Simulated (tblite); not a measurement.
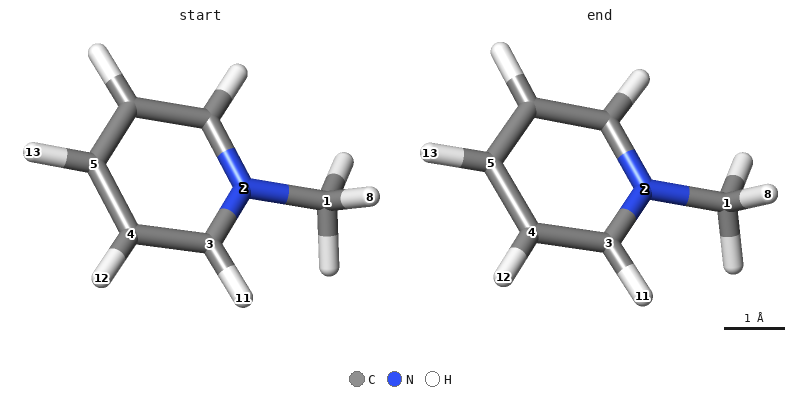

The structure of C6H8N (charge +1) before (left) and after (right) a relaxation, at one scale.

Style: stick. Shown at a tilt.

These are results of tblite 0.8.0, GFN2-xTB geometry optimisation, gas phase, not measurements. 

What changed between the two?

An H atom moves most after the best rigid fit: 0.100 Å. By element the largest moves are H 0.100 Å, C 0.061 Å, N 0.026 Å. Some distances before and after: C–H 1.128 → 1.090 Å, C–C 1.405 → 1.379 Å, C–N 1.465 → 1.446 Å, C–C 1.371 → 1.390 Å. Among the angles between lasting bonds that change: N–C–H 123.1° → 117.5°, N–C–H 105.1° → 110.3°, C–C–C 123.4° → 118.7°. After 23 geometry steps the energy has fallen by 0.197 eV.
